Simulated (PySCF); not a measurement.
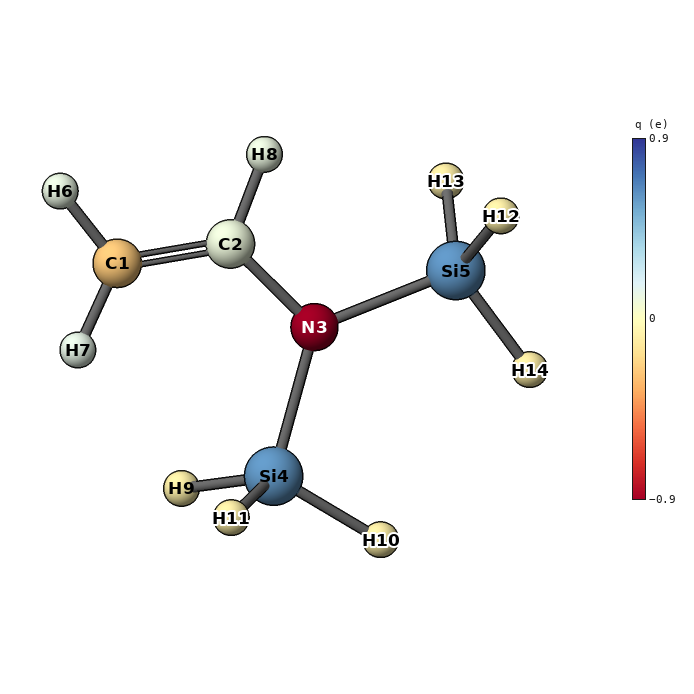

Atoms are coloured by their Mulliken charges. Computed geometry: GFN2-xTB optimisation. No frequency run is at hand to confirm it as a minimum. Properties computed with PBE0/pcSseg-1, gas phase (PySCF 2.14.0).

> Which atom carries the highest charge (most positive or least negative)?

Si5 (0.61 e).

> And the lowest?

N3 (−0.90 e).

List the Mulliken charges.

| atom | value (e) |
| --- | --- |
| C1 | −0.25 |
| C2 | 0.09 |
| N3 | −0.90 |
| Si4 | 0.60 |
| Si5 | 0.61 |
| H6 | 0.12 |
| H7 | 0.13 |
| H8 | 0.11 |
| H9 | −0.08 |
| H10 | −0.09 |
| H11 | −0.08 |
| H12 | −0.08 |
| H13 | −0.08 |
| H14 | −0.09 |

Mulliken values depend strongly on the basis set and can even reverse the polarity of a bond. The geometry is semi-empirical. Around Si such bond lengths and angles can be off by a tenth of an ångström or more and by several degrees, and values that hang on the shape move with them.

The PBE0/pcSseg-1 NMR shielding run behind this (14 atoms in its input) took 16 s of wall time on one thread of Arm Neoverse V1, with a peak memory of 0.7 GiB. The host was shared with other jobs.
